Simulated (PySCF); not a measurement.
# CaO: what the fields show

```xyz
2

Ca    0.0000    0.0000   -0.5214
O     0.0000    0.0000    1.3026
```

Theory: PBE0/aug-pcseg-1, non-relativistic, at a bond length of 1.824 Å (PySCF).

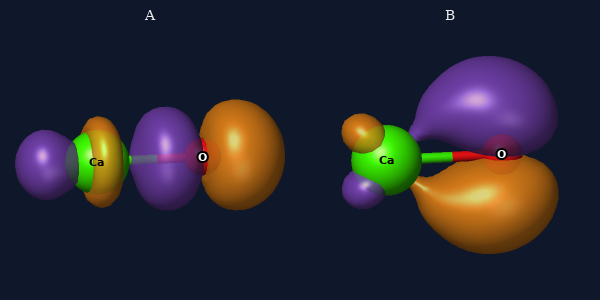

Figure 1. Two frontier orbitals, each drawn at the value that holds 80 % of its norm (orange and purple are the two phases), in no order; of a degenerate pair one member is drawn.

Label each orbital by symmetry, say whether it is occupied, and order them by energy.

Orbital B: π, occupied, −5.03 eV; mainly on O (90 %).
Orbital A: σ, occupied, −4.83 eV; mainly on O (80 %).

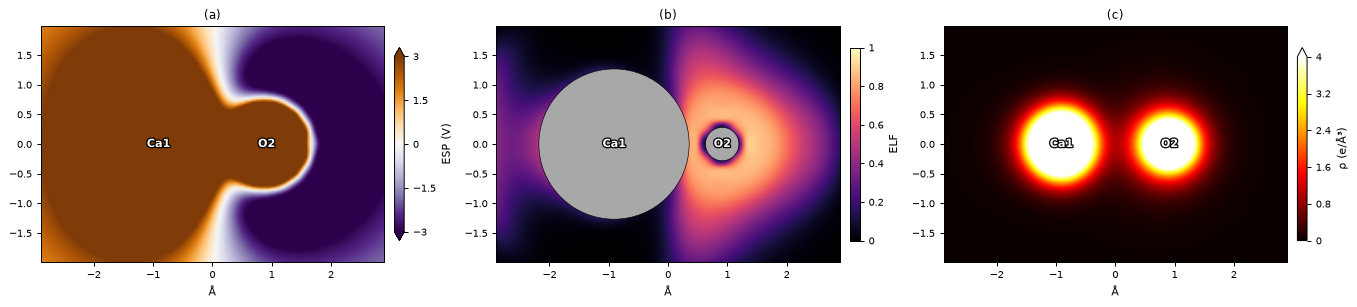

Figure 2. (a) electrostatic potential; (b) electron localisation function; (c) electron density on a plane that holds the molecular axis. Grey discs cover the atomic cores in the ELF map.

Interpret the plot.

The section cuts through Ca and O sites. Ca–O (1.82 Å): ρ at the midpoint is about 1 e/Å³; the ELF peaks at about 0.85 in the valence shell of O, 0.5 Å from its nucleus, and drops to about 0.25 between the two atoms: a largely ionic contact. Outside the dense part of the molecule the potential is most negative (−4.9 V) near O2.

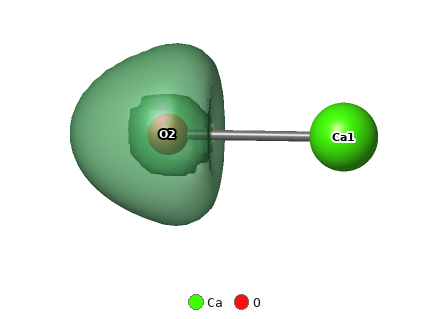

Figure 3. Isosurface of the ELF at 0.75 (green), seen from one side. Core shells and regions of very low density are left out.

Describe the localisation domains.

The surface consists of one region wrapped around O (its valence shell).
